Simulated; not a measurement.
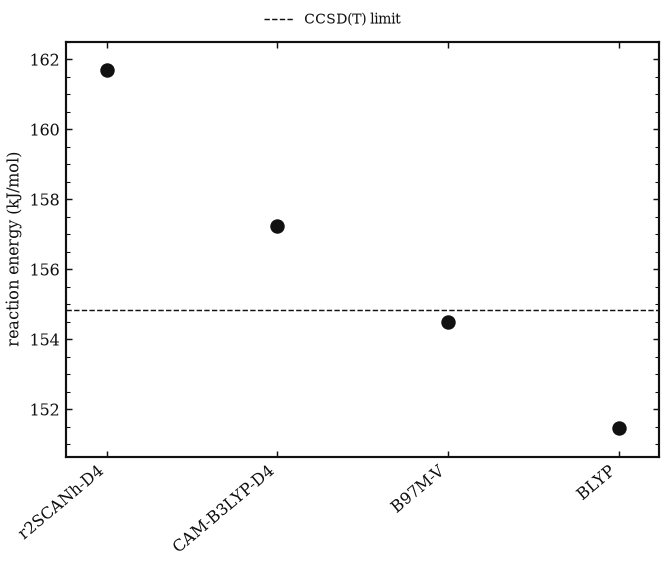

Electronic reaction energy of GeSiH₆ ([SiH3][GeH3]) + CH₅BO₂ (COBO) → GeH₄O ([OH][GeH3]) + CH₇BOSi (COB[SiH3]) (SMILES in brackets) at several levels (functionals in def2-TZVPP unless a basis is named), isolated molecules at PBE0-D4 triple-zeta geometries, minima by their frequencies, no zero-point or thermal terms. The line is frozen-core CCSD(T) at the basis limit (MP2 extrapolated from triple and quadruple zeta, plus CCSD(T) less MP2 in a smaller set). No dispersion term is added to BLYP.

> What do zero-point energy and temperature add?

Zero-point change −4.9 kJ/mol; at 298.15 K and 1 bar the CCSD(T) limit plus thermal terms gives an enthalpy of reaction of 151.0 and a free energy of 145.8 kJ/mol (harmonic PBE0-D4 modes, ideal gas).

> Give the values.

```tsv
level	kJ/mol	less CCSD(T) limit
r2SCANh-D4	161.7	6.9
CAM-B3LYP-D4	157.2	2.4
B97M-V	154.5	−0.3
BLYP	151.5	−3.4
CCSD(T) limit	154.8	0.0
```

Note: no scalar relativity up to krypton; outer-core shells are correlated without core-valence functions, which makes the correlated values less sure; one conformer of each flexible molecule.
